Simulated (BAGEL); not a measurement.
# NEVPT2(8,8)/cc-pVTZ (density fitting with cc-pvqz-jkfit) run of [PH4]+ (SMILES [PH4+])

What is the vertical singlet–triplet gap of [PH4]+ at NEVPT2(8,8)/cc-pVTZ (density fitting with cc-pvqz-jkfit)? 

The results are computed with BAGEL 1.2.2.

3 further runs of the same task are left out: 2 that didn't finish, 1 set aside as unsound or not needed.

## Step 1: The molecule

[PH4]+ has 5 atoms, charge +1, and is taken as a singlet. As SMILES, `[PH4+]`. Geometry: relaxed at GFN2-xTB.

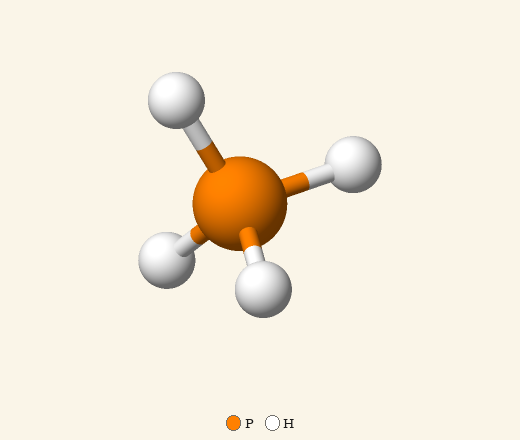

The structure, seen from a chosen angle (phosphorus orange, hydrogen white).

## Step 2: A single-point energy at NEVPT2(8,8)/cc-pVTZ (density fitting with cc-pvqz-jkfit)

calc.json

```json
{ "bagel": [

{
  "title": "molecule",
  "basis": "cc-pvtz.json",
  "df_basis": "cc-pvqz-jkfit",
  "angstrom": "true",
  "geometry": [
    { "atom": "P", "xyz": [   -0.000020,    0.000000,    0.000050 ] },
    { "atom": "H", "xyz": [    1.357460,   -0.061330,    0.210450 ] },
    { "atom": "H", "xyz": [   -0.617320,   -1.016050,    0.691010 ] },
    { "atom": "H", "xyz": [   -0.261860,   -0.133750,   -1.343340 ] },
    { "atom": "H", "xyz": [   -0.478250,    1.211140,    0.441830 ] }
  ]
},
{
  "title": "hf",
  "charge": 1
},
{
  "title": "casscf",
  "nstate": 1,
  "nact": 8,
  "nclosed": 5,
  "charge": 1,
  "maxiter": 200,
  "natocc": "true"
},
{
  "title": "nevpt2",
  "nstate": 1,
  "nact": 8,
  "nclosed": 5,
  "charge": 1,
  "maxiter": 200,
  "natocc": "true",
  "ncore": 5
}

]}
```

The basis set cc-pVTZ is read from a file made from the Basis Set Exchange's data (not shown).

The run is started by

```
$ BAGEL_NUM_THREADS=1 BAGEL calc.json > calc.out
```

The log of the run:

```text
* using 1 threads per process

  ===============================================================
  ===============================================================

  *** Geometry ***

  { "atom" : "P", "xyz" : [     -0.000038,      0.000000,      0.000094 ] },
  { "atom" : "H", "xyz" : [      2.565228,     -0.115897,      0.397693 ] },
  { "atom" : "H", "xyz" : [     -1.166566,     -1.920056,      1.305820 ] },
  { "atom" : "H", "xyz" : [     -0.494844,     -0.252751,     -2.538545 ] },
  { "atom" : "H", "xyz" : [     -0.903762,      2.288723,      0.834938 ] },

  Number of auxiliary basis functions:      352

  Since a DF basis is specified, we compute 2- and 3-index integrals:
    o Being stored without compression. Storage requirement is 0.023 GB

  Number of basis functions:       90
  Number of electrons      :       19

    * METHOD: MOLECULE                             0.12

  *** RHF ***

  === Nuclear Repulsion ===
    24.5037951433

      * DIIS with orbital gradients will be used.

  === RHF iteration (cc-pvtz.json) ===
      0       -342.73984273          0.01143367           0.02
      1       -342.79924458          0.00404719           0.02
      2       -342.80595421          0.00048071           0.02
      3       -342.80604237          0.00008108           0.02
      4       -342.80604640          0.00001322           0.02
      5       -342.80604647          0.00000146           0.02
      6       -342.80604647          0.00000016           0.02
      7       -342.80604647          0.00000003           0.02
      8       -342.80604647          0.00000001           0.02
    * SCF iteration converged.

    * Permanent dipole moment:
           (    0.000033,     0.000019,    -0.000002) a.u.

    * METHOD: HF                                   0.26

  ---------------------------
      CASSCF calculation
  ---------------------------

    * nstate   :      1
    * nclosed  :      5
    * nact     :      8
    * nvirt    :     77
  === CASSCF iteration (cc-pvtz.json) ===

    * Using the second-order algorithm

      0  0      -342.81985965     1.21e-03      0.07

      1  0      -342.85103999     2.08e-03      0.23

      2  0      -342.86309066     5.19e-04      0.21

      3  0      -342.86515987     5.68e-04      0.23

      4  0      -342.86594860     4.75e-04      0.23

      5  0      -342.86628015     3.23e-04      0.23

      6  0      -342.86641038     2.00e-04      0.22

      7  0      -342.86645811     1.18e-04      0.22

      8  0      -342.86647472     6.80e-05      0.22

      9  0      -342.86648030     3.87e-05      0.22

     10  0      -342.86648214     2.19e-05      0.23

     11  0      -342.86648274     1.24e-05      0.22

     12  0      -342.86648293     6.99e-06      0.22

     13  0      -342.86648300     3.95e-06      0.22

     14  0      -342.86648302     2.23e-06      0.22

     15  0      -342.86648302     1.26e-06      0.22

     16  0      -342.86648302     7.14e-07      0.22

     17  0      -342.86648303     4.04e-07      0.22

     18  0      -342.86648303     2.28e-07      0.22

     19  0      -342.86648303     1.29e-07      0.21

     20  0      -342.86648303     7.31e-08      0.21

     21  0      -342.86648303     4.13e-08      0.27

     22  0      -342.86648303     2.34e-08      0.20

     23  0      -342.86648303     1.32e-08      0.22

     24  0      -342.86648303     7.48e-09      0.19

    * Second-order optimization converged. *

     guess   0:   closed 1111....             open ........

  === FCI iteration ===

      0  0      -342.80539323     4.50e-03      0.00
      1  0      -342.86394931     1.17e-03      0.00
      2  0      -342.86639542     2.39e-04      0.00
      3  0      -342.86648037     4.17e-05      0.00
      4  0      -342.86648291     8.21e-06      0.00
      5  0      -342.86648302     1.86e-06      0.00
      6  0      -342.86648303     3.92e-07      0.00
      7  0      -342.86648303     8.02e-08      0.00
      8  0      -342.86648303     1.75e-08      0.00
      9  0      -342.86648303     3.23e-09      0.00
     10  0      -342.86648303     5.96e-10      0.00
     11  0      -342.86648303     1.08e-10      0.00
     12  0 *    -342.86648303     1.79e-11      0.00

     * ci vector, state   0, <S^2> = -0.0000
       2222....     0.9810022932
       22.2..2.    -0.0552416945
       222..2..    -0.0535939561

    * METHOD: CASSCF                               5.44

    * freezing 5 orbitals

  === DF-NEVPT2 calculation ===

    * 3-index integral transformation done
    * assembly done

      NEVPT2 correlation energy:   -0.0945980525      0.07

          (+0)      0.0000000000
          (+0)'     0.0000000000
          (+1)      0.0000000000
          (+1)'     0.0000000000
          (+2)      0.0000000000
          (-1)      0.0000000000
          (-1)'    -0.0297850211
          (-2)     -0.0648130315

      NEVPT2 total energy:       -342.9610810784

    * METHOD: NEVPT2                               9.52

  ===============================================================
```

Run time: 16 s. Hardware: 1 thread of Arm Neoverse V1, shared host; peak memory 0.56 GiB.

## Step 3: The triplet, same level

job.json

```json
{ "bagel" : [

{
  "title" : "molecule",
  "basis" : "cc-pvtz.json",
  "df_basis" : "cc-pvqz-jkfit",
  "angstrom" : true,
  "geometry" : [
    { "atom" : "P", "xyz" : [      -0.000020,       0.000000,       0.000050 ] },
    { "atom" : "H", "xyz" : [       1.357460,      -0.061330,       0.210450 ] },
    { "atom" : "H", "xyz" : [      -0.617320,      -1.016050,       0.691010 ] },
    { "atom" : "H", "xyz" : [      -0.261860,      -0.133750,      -1.343340 ] },
    { "atom" : "H", "xyz" : [      -0.478250,       1.211140,       0.441830 ] }
  ]
},

{
  "title" : "hf",
  "charge" : 1
},

{
  "title" : "casscf",
  "nstate" : 1,
  "nact" : 8,
  "nclosed" : 5,
  "charge" : 1,
  "nspin" : 2,
  "maxiter" : 200,
  "natocc" : true
},

{
  "title" : "nevpt2",
  "nstate" : 1,
  "nact" : 8,
  "nclosed" : 5,
  "charge" : 1,
  "nspin" : 2,
  "maxiter" : 200,
  "natocc" : true,
  "ncore" : 5
}

]}
```

The basis set cc-pVTZ is read from a file made from the Basis Set Exchange's data (not shown).

The run is started by

```
$ BAGEL_NUM_THREADS=1 BAGEL job.json > job.out
```

The log of the run:

```text
* using 1 threads per process

  ===============================================================
  ===============================================================

  *** Geometry ***

  { "atom" : "P", "xyz" : [     -0.000038,      0.000000,      0.000094 ] },
  { "atom" : "H", "xyz" : [      2.565228,     -0.115897,      0.397693 ] },
  { "atom" : "H", "xyz" : [     -1.166566,     -1.920056,      1.305820 ] },
  { "atom" : "H", "xyz" : [     -0.494844,     -0.252751,     -2.538545 ] },
  { "atom" : "H", "xyz" : [     -0.903762,      2.288723,      0.834938 ] },

  Number of auxiliary basis functions:      352

  Since a DF basis is specified, we compute 2- and 3-index integrals:
    o Being stored without compression. Storage requirement is 0.023 GB

  Number of basis functions:       90
  Number of electrons      :       19

    * METHOD: MOLECULE                             0.12

  *** RHF ***

  === Nuclear Repulsion ===
    24.5037951433

      * DIIS with orbital gradients will be used.

  === RHF iteration (cc-pvtz.json) ===
      0       -342.73984273          0.01143367           0.02
      1       -342.79924458          0.00404719           0.02
      2       -342.80595421          0.00048071           0.02
      3       -342.80604237          0.00008108           0.02
      4       -342.80604640          0.00001322           0.02
      5       -342.80604647          0.00000146           0.02
      6       -342.80604647          0.00000016           0.02
      7       -342.80604647          0.00000003           0.02
      8       -342.80604647          0.00000001           0.02
    * SCF iteration converged.

    * Permanent dipole moment:
           (    0.000033,     0.000019,    -0.000002) a.u.

    * METHOD: HF                                   0.25

  ---------------------------
      CASSCF calculation
  ---------------------------

    * nstate   :      1
    * nclosed  :      5
    * nact     :      8
    * nvirt    :     77
  === CASSCF iteration (cc-pvtz.json) ===

    * Using the second-order algorithm

      0  0      -342.39320107     8.02e-03      0.12

      1  0      -342.44422637     5.24e-03      0.24

      2  0      -342.46882250     2.47e-03      0.23

      3  0      -342.47714351     9.10e-04      0.24

      4  0      -342.47844291     5.84e-04      0.24

      5  0      -342.47880920     3.72e-04      0.24

      6  0      -342.47893021     2.37e-04      0.24

      7  0      -342.47897213     1.59e-04      0.24

      8  0      -342.47898800     1.14e-04      0.24

      9  0      -342.47899494     8.71e-05      0.24

     10  0      -342.47899850     6.89e-05      0.25

     11  0      -342.47900059     5.57e-05      0.25

     12  0      -342.47900191     4.55e-05      0.25

     13  0      -342.47900278     3.74e-05      0.25

     14  0      -342.47900337     3.09e-05      0.25

     15  0      -342.47900376     2.55e-05      0.24

     16  0      -342.47900403     2.11e-05      0.25

     17  0      -342.47900422     1.74e-05      0.25

     18  0      -342.47900435     1.44e-05      0.25

     19  0      -342.47900443     1.19e-05      0.25

     20  0      -342.47900449     9.86e-06      0.25

     21  0      -342.47900453     8.15e-06      0.25

     22  0      -342.47900456     6.74e-06      0.25

     23  0      -342.47900458     5.58e-06      0.25

     24  0      -342.47900459     4.61e-06      0.25

     25  0      -342.47900460     3.81e-06      0.25

     26  0      -342.47900461     3.15e-06      0.25

     27  0      -342.47900461     2.61e-06      0.25

     28  0      -342.47900461     2.16e-06      0.25

     29  0      -342.47900461     1.78e-06      0.24

     30  0      -342.47900462     1.47e-06      0.25

     31  0      -342.47900462     1.22e-06      0.24

     32  0      -342.47900462     1.01e-06      0.24

     33  0      -342.47900462     8.33e-07      0.23

     34  0      -342.47900462     6.89e-07      0.23

     35  0      -342.47900462     5.70e-07      0.23

     36  0      -342.47900462     4.71e-07      0.23

     37  0      -342.47900462     3.90e-07      0.23

     38  0      -342.47900462     3.22e-07      0.23

     39  0      -342.47900462     2.66e-07      0.23

     40  0      -342.47900462     2.20e-07      0.23

     41  0      -342.47900462     1.82e-07      0.22

     42  0      -342.47900462     1.51e-07      0.22

     43  0      -342.47900462     1.25e-07      0.22

     44  0      -342.47900462     1.03e-07      0.22

     45  0      -342.47900462     8.51e-08      0.20

     46  0      -342.47900462     7.04e-08      0.21

     47  0      -342.47900462     5.82e-08      0.20

     48  0      -342.47900462     4.81e-08      0.21

     49  0      -342.47900462     3.98e-08      0.21

     50  0      -342.47900462     3.29e-08      0.22

     51  0      -342.47900462     2.72e-08      0.22

     52  0      -342.47900462     2.25e-08      0.22

     53  0      -342.47900462     1.86e-08      0.20

     54  0      -342.47900462     1.54e-08      0.20

     55  0      -342.47900462     1.27e-08      0.20

     56  0      -342.47900462     1.05e-08      0.21

     57  0      -342.47900462     8.70e-09      0.20

    * Second-order optimization converged. *

     guess   0:   closed 111.....             open ...11...

  === FCI iteration ===

      0  0      -342.42070398     4.84e-03      0.00
      1  0      -342.47480959     1.43e-03      0.00
      2  0      -342.47849221     4.61e-04      0.00
      3  0      -342.47890095     1.59e-04      0.00
      4  0      -342.47898101     9.25e-05      0.00
      5  0      -342.47900127     3.96e-05      0.00
      6  0      -342.47900428     1.34e-05      0.00
      7  0      -342.47900460     3.79e-06      0.00
      8  0      -342.47900462     9.18e-07      0.00
      9  0      -342.47900462     3.05e-07      0.00
     10  0      -342.47900462     1.25e-07      0.00
     11  0      -342.47900462     4.12e-08      0.00
     12  0      -342.47900462     1.71e-08      0.00
     13  0      -342.47900462     7.46e-09      0.00
     14  0      -342.47900462     4.52e-09      0.00
     15  0      -342.47900462     2.42e-09      0.00
     16  0      -342.47900462     1.17e-09      0.00
     17  0      -342.47900462     4.55e-10      0.00
     18  0      -342.47900462     1.65e-10      0.00
     19  0 *    -342.47900462     4.74e-11      0.00

     * ci vector, state   0, <S^2> = 2.0000
       222aa...    -0.9731114853
       a222.a..    -0.0829953878
       2.2aa..2     0.0642239575
       22.aa.2.     0.0641743444

    * METHOD: CASSCF                              13.51

    * freezing 5 orbitals

  === DF-NEVPT2 calculation ===

    * 3-index integral transformation done
    * assembly done

      NEVPT2 correlation energy:   -0.0977984261      0.07

          (+0)      0.0000000000
          (+0)'     0.0000000000
          (+1)      0.0000000000
          (+1)'     0.0000000000
          (+2)      0.0000000000
          (-1)      0.0000000000
          (-1)'    -0.0392521805
          (-2)     -0.0585462456

      NEVPT2 total energy:       -342.5768030451

    * METHOD: NEVPT2                               9.81

  ===============================================================
```

Wall time 24 s (1 thread of Arm Neoverse V1, shared host); peak memory 0.53 GiB.

## Step 4: Outcome

At NEVPT2(8,8)/cc-pVTZ (density fitting with cc-pvqz-jkfit), 5 core orbitals frozen:

| quantity | value |
| --- | --- |
| singlet: total energy | -342.96108 Eh |
| triplet: total energy | -342.57680 Eh |
| vertical energy of the triplet above the singlet | 10.457 eV |

**Reading.** At this shape the triplet lies 10.46 eV (1009 kJ/mol) above the singlet.
